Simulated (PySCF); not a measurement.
# C6H12O2 (SMILES COCCCC(C)=O): what the fields show

```xyz
20

C    -1.7254    1.1502    0.8172
O    -0.8902    0.0658    1.1503
C    -1.1384   -1.1179    0.4289
C    -0.5754   -1.1082   -0.9960
C     0.9261   -0.8161   -0.9755
C     1.1740    0.6296   -0.5803
C     2.1661    0.8299    0.5314
O     0.6210    1.5423   -1.1431
H    -2.7809    0.8548    0.8407
H    -1.5456    1.9130    1.5725
H    -1.4856    1.5632   -0.1674
H    -0.6502   -1.9082    1.0084
H    -2.2188   -1.3242    0.3972
H    -1.0756   -0.3413   -1.5898
H    -0.7693   -2.0801   -1.4525
H     1.4369   -1.4961   -0.2942
H     1.3304   -0.9528   -1.9816
H     1.7276    0.4426    1.4490
H     3.0803    0.2779    0.3246
H     2.3878    1.8863    0.6570
```

Geometry: GFN2-xTB.

These are results of B97-2/pcSseg-1, SCF density, in a cyclohexane solvent model, non-relativistic (PySCF 2.14.0), not measurements.

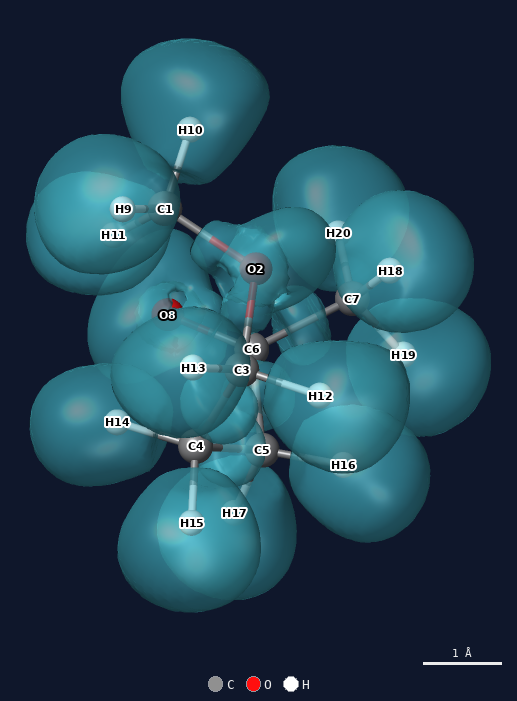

Figure 1. Isosurface of the electron localisation function at 0.75 (cyan), seen at an oblique angle. Only the valence region is drawn (cores and ρ < 0.01 e/Å³ removed).

### Where are the electrons localised?

The surface consists of four regions between bonded C–C atoms (shared pairs), twelve regions around hydrogen nuclei and two regions on O in which the atom's valence shell and bonds are merged.


C–O (1.21 Å): the ELF peaks at about 0.85 between the atoms: a short, multiple covalent bond. C–C (1.50 Å): the ELF peaks at about 0.95 between the atoms, as expected for a covalent bond.

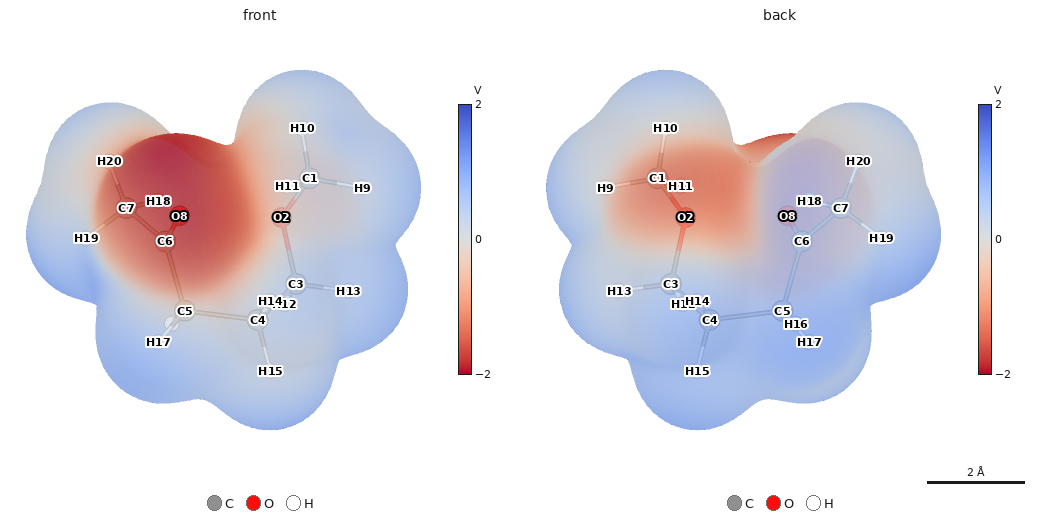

Figure 2. The molecular electrostatic potential painted on the density surface at 0.002 e/bohr³, seen from the front and from behind; the colour scale runs from red (negative) to blue (positive).

### Where is the surface potential most negative and most positive?

The most negative region (about −1.9 V) lies over O8, the most positive (about +0.9 V) over H16 and H19. O8 is a likely acceptor of a hydrogen bond.

### What dipole moment does the calculation give?

Its dipole moment is 2.52 D.

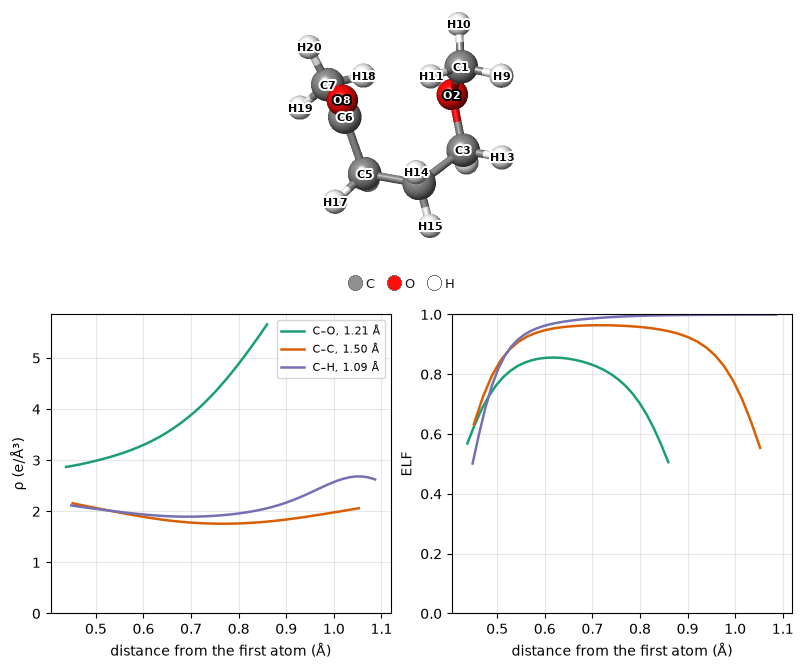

Figure 3. Electron density and ELF along straight lines between neighbouring atoms. The curves leave out the atomic cores. The structure is drawn too.

### What kind of bonding do the profiles show?

C–O (1.21 Å): ρ at the midpoint is about 3.3 e/Å³; the ELF peaks at about 0.85 between the atoms; a short, multiple covalent bond.
C–C (1.50 Å): the density is about 1.8 e/Å³ at the midpoint; the ELF peaks at about 0.95 between the atoms (localised, covalent bonding).
C–H (1.09 Å): ρ is about 2 e/Å³ halfway; the ELF climbs to about 1 towards the hydrogen, as it does in any bond to H; an ordinary covalent bond to hydrogen.

The B97-2/pcSseg-1 NMR shielding run behind this (20 atoms in its input) took 39 s on one thread of Intel Xeon Platinum 8488C, with a peak memory of 1 GiB. The host was shared with other jobs.
